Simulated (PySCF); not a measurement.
# One shape, several levels: C4H10Hg (diethylmercury)

Wanted: a comparison of 5 runs (HF/def2-SVP, B2PLYP/def2-SVP, BLYP/def2-SVP, PBE0/def2-SVP, SVWN5/def2-SVP) of C4H10Hg (diethylmercury). 

Program for the calculation: PySCF 2.14.0.

## (1) The molecule

C4H10Hg has 15 atoms, charge 0, and is taken as a singlet. SMILES: `C[CH2][Hg][CH2]C`. Geometry: relaxed at PBE0-D4/def2-TZVP.

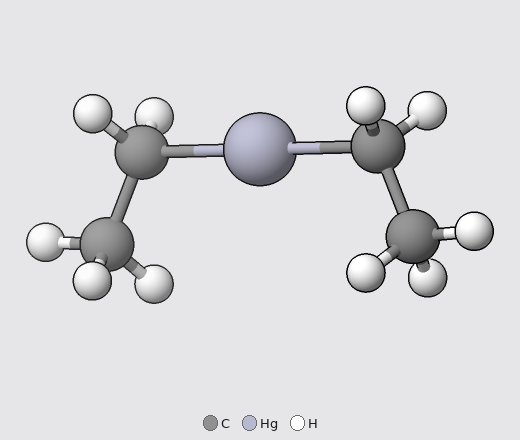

Viewed from a chosen angle; carbon grey, mercury light grey, hydrogen white.

## (2) Energy and gradient at HF/def2-SVP (core potential) (run 1)

File job.py:

```python
# diethylmercury
import pyscf.grad
from pyscf import gto

mol = gto.M(
    atom='''
C        0.393600       2.026330       1.926490
C        1.137680       0.702480       1.794100
Hg       0.499320      -0.506830       0.182850
C       -0.138590      -1.717220      -1.427770
C       -1.278330      -1.127860      -2.250800
H       -0.678470       1.879200       2.082140
H        0.762940       2.612620       2.775240
H        0.505370       2.649250       1.035040
H        1.031870       0.113680       2.710620
H        2.210230       0.880270       1.667980
H       -0.430090      -2.688240      -1.015410
H        0.732030      -1.905000      -2.063870
H       -1.005440      -0.169090      -2.699690
H       -1.569270      -1.794050      -3.070610
H       -2.172820      -0.955540      -1.646310
''',
    ecp={'Hg': 'def2-svp'},
    max_memory=1860,
    basis='def2-svp',
    verbose=4,
    spin=0,
)

calc0 = mol.RHF()
calc0.conv_tol = 1e-10
calc0.kernel()
if not calc0.converged:
    calc0 = calc0.newton().run(calc0.mo_coeff, calc0.mo_occ)

energy = calc0.e_tot
print('E = %.10f Eh' % energy)
grad = calc0.Gradients().kernel()
calc0.analyze()
```

The run is started by

```console
$ OMP_NUM_THREADS=1 python job.py
```

What it wrote:

```text
PySCF version 2.14.0

[... 94 lines left out ...]
MO #2   energy= -11.2148399807375  occ= 2
[... 16 lines left out ...]
MO #19  energy= -0.571088191659115 occ= 2
[... 16 lines left out ...]
MO #36  energy= 0.264420897057094  occ= 0
[... 16 lines left out ...]
MO #53  energy= 0.697030165183804  occ= 0
[... 16 lines left out ...]
MO #70  energy= 1.02944778325384   occ= 0
[... 16 lines left out ...]
MO #87  energy= 1.82969479592429   occ= 0
[... 16 lines left out ...]
MO #104 energy= 2.14894572856556   occ= 0
[... 16 lines left out ...]
MO #121 energy= 2.79693984871087   occ= 0
[... 16 lines left out ...]
MO #138 energy= 121.789587063071   occ= 0
[... 156 lines left out ...]
Dipole moment(X, Y, Z, Debye):  0.11656, -0.11759,  0.04213
```

Run time: 44 s. Hardware: 1 thread of Intel Xeon Platinum 8259CL at 2.50GHz (Skylake/Cascade Lake), shared host; peak memory 0.47 GiB.

## (3) A single-point energy at B2PLYP/def2-SVP (core potential) (run 2)

File job.py:

```python
from pyscf import gto, dft, mp

mol = gto.Mole()
mol.atom = [
    ('C', (0.393600, 2.026330, 1.926490)),
    ('C', (1.137680, 0.702480, 1.794100)),
    ('Hg', (0.499320, -0.506830, 0.182850)),
    ('C', (-0.138590, -1.717220, -1.427770)),
    ('C', (-1.278330, -1.127860, -2.250800)),
    ('H', (-0.678470, 1.879200, 2.082140)),
    ('H', (0.762940, 2.612620, 2.775240)),
    ('H', (0.505370, 2.649250, 1.035040)),
    ('H', (1.031870, 0.113680, 2.710620)),
    ('H', (2.210230, 0.880270, 1.667980)),
    ('H', (-0.430090, -2.688240, -1.015410)),
    ('H', (0.732030, -1.905000, -2.063870)),
    ('H', (-1.005440, -0.169090, -2.699690)),
    ('H', (-1.569270, -1.794050, -3.070610)),
    ('H', (-2.172820, -0.955540, -1.646310)),
]
mol.basis = 'def2-svp'
mol.ecp = {'Hg': 'def2-svp'}
mol.max_memory = 1860
mol.spin = 0
mol.verbose = 4
mol.build()

mf = dft.RKS(mol, xc='0.53*HF + 0.47*B88, 0.73*LYP')
mf.conv_tol = 1e-10
mf.grids.level = 5
mf.kernel()
if not mf.converged:
    mf = mf.newton().run(mf.mo_coeff, mf.mo_occ)

pt = mp.MP2(mf, frozen=4).run()
etot = mf.e_tot + 0.27 * pt.e_corr
print('PT2 part  %.8f' % (0.27 * pt.e_corr))
print('E = %.10f Eh' % etot)
dip = mf.dip_moment()
pop, q = mf.mulliken_pop()
```

The run is started by

```console
$ OMP_NUM_THREADS=1 python job.py
```

What it wrote:

```text
PySCF version 2.14.0

[... 87 lines left out ...]
converged SCF energy = -311.043475600689
[... 10 lines left out ...]
Dipole moment(X, Y, Z, Debye):  0.08230, -0.08298,  0.02971
[... 154 lines left out ...]
charge of   14H =      0.01334
```

It took 53 s on 1 thread of Intel Xeon Platinum 8259CL at 2.50GHz (Skylake/Cascade Lake), shared host; peak memory 0.88 GiB.

Run 3 isn't shown in full; the table further down has it.

## (4) Energy and gradient at PBE0/def2-SVP (core potential) (run 4)

File run.py:

```python
from pyscf import gto, dft

mol = gto.M(
    atom='''
C      0.393600     2.026330     1.926490
C      1.137680     0.702480     1.794100
Hg     0.499320    -0.506830     0.182850
C     -0.138590    -1.717220    -1.427770
C     -1.278330    -1.127860    -2.250800
H     -0.678470     1.879200     2.082140
H      0.762940     2.612620     2.775240
H      0.505370     2.649250     1.035040
H      1.031870     0.113680     2.710620
H      2.210230     0.880270     1.667980
H     -0.430090    -2.688240    -1.015410
H      0.732030    -1.905000    -2.063870
H     -1.005440    -0.169090    -2.699690
H     -1.569270    -1.794050    -3.070610
H     -2.172820    -0.955540    -1.646310
''',
    ecp={'Hg': 'def2-svp'},
    max_memory=1860,
    charge=0,
    verbose=3,
    spin=0,
    basis='def2-svp',
)

ks = dft.RKS(mol, xc='pbe0')
ks.conv_tol = 1e-10
ks.grids.level = 5
ks.kernel()
if not ks.converged:
    ks = ks.newton().run(ks.mo_coeff, ks.mo_occ)

etot = ks.e_tot
print('Final energy', etot)
grad = ks.nuc_grad_method().kernel()
dip = ks.dip_moment()
pop, q = ks.mulliken_pop()
```

The run is started by

```console
$ OMP_NUM_THREADS=1 python run.py
```

What it wrote:

```text
converged SCF energy = -311.581022616859
Final energy -311.58102261685906
[... 8 lines left out ...]
Dipole moment(X, Y, Z, Debye):  0.05328, -0.05358,  0.01913
[... 154 lines left out ...]
charge of   14H =      0.03890
```

Run time: 2 min. Hardware: 1 thread of Intel Xeon Platinum 8259CL at 2.50GHz (Skylake/Cascade Lake), shared host; peak memory 1.5 GiB.

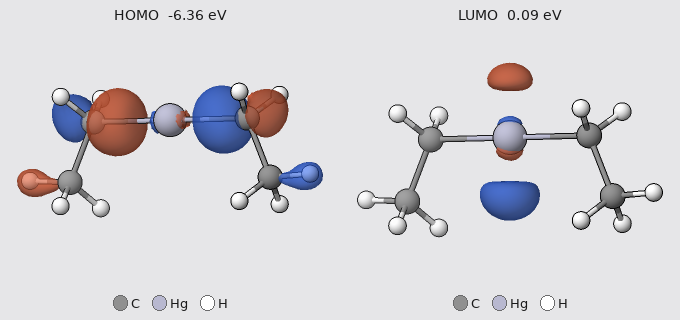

Frontier orbitals of this run, surfaces at ±0.2 Å^-3/2.

## (5) Energy and gradient at SVWN5/def2-SVP (core potential) (run 5)

File run.py:

```python
# diethylmercury
import pyscf.grad
from pyscf import gto, dft

mol = gto.M(
    atom='''
C      0.743796     3.829209     3.640538
C      2.149904     1.327495     3.390358
Hg     0.943578    -0.957770     0.345536
C     -0.261897    -3.245075    -2.698094
C     -2.415694    -2.131347    -4.253396
H     -1.282122     3.551173     3.934674
H      1.441748     4.937136     5.244444
H      0.955011     5.006357     1.955942
H      1.949952     0.214824     5.122329
H      4.176729     1.663469     3.152025
H     -0.812752    -5.080037    -1.918847
H      1.383336    -3.599928    -3.900149
H     -1.900006    -0.319534    -5.101675
H     -2.965491    -3.390263    -5.802612
H     -4.106035    -1.805709    -3.111075
''',
    unit='bohr',
    basis='def2-svp',
    max_memory=1860,
    verbose=3,
    ecp={'Hg': 'def2-svp'},
    spin=0,
)

calc0 = dft.RKS(mol, xc='svwn')
calc0.grids.level = 5
calc0.conv_tol = 1e-10
calc0.kernel()
if not calc0.converged:
    calc0 = calc0.newton().run(calc0.mo_coeff, calc0.mo_occ)

etot = calc0.e_tot
print('Final energy', etot)
grad = calc0.Gradients().kernel()
dip = calc0.dip_moment()
pop, q = calc0.mulliken_pop()
```

The run is started by

```console
$ OMP_NUM_THREADS=1 python run.py
```

What it wrote:

```text
converged SCF energy = -310.052998705097
Final energy -310.0529987050969
[... 8 lines left out ...]
Dipole moment(X, Y, Z, Debye):  0.00594, -0.00564,  0.00187
[... 154 lines left out ...]
charge of   14H =      0.06144
```

Run time: 65 s. Hardware: 1 thread of Intel Xeon Platinum 8259CL at 2.50GHz (Skylake/Cascade Lake), shared host; peak memory 0.94 GiB.

## (6) Overview of the runs

```tsv
run	level	task	frozen core orbitals	energy (Eh)	dipole moment (D)	HOMO energy (eV)	LUMO energy (eV)	wall time
1	HF/def2-SVP (core potential)	gradient	–	-309.648808	0.17	-8.76	2.61	44 s
2	B2PLYP/def2-SVP (core potential)	energy	4	-311.362536	0.12	-7.19	0.94	53 s
3	BLYP/def2-SVP (core potential)	gradient	–	-311.640898	0.05	-5.11	-0.58	1.7 min
4	PBE0/def2-SVP (core potential)	gradient	–	-311.581023	0.08	-6.36	0.09	2 min
5	SVWN5/def2-SVP (core potential)	gradient	–	-310.052999	0.01	-5.46	-0.86	65 s
```

## (7) Outcome

| quantity | value |
| --- | --- |
| run 5: total energy | -310.05300 Eh |
| run 5: dipole moment | 0.01 D |
| run 5: HOMO energy | -5.46 eV |
| run 5: LUMO energy | -0.86 eV |
| run 5: HOMO–LUMO gap | 4.60 eV |
| run 5: largest force on an atom | 0.869 eV/Å |

**Reading.** The dipole moment (its size) runs from 0.01 D (SVWN5/def2-SVP) to 0.17 D (HF/def2-SVP). The HOMO–LUMO gap runs from 4.53 eV (BLYP/def2-SVP) to 11.37 eV (HF/def2-SVP). Exact exchange widens orbital gaps. Totals of different functionals can't be ranked against each other. All runs together took 6.3 min, the longest 2 min.
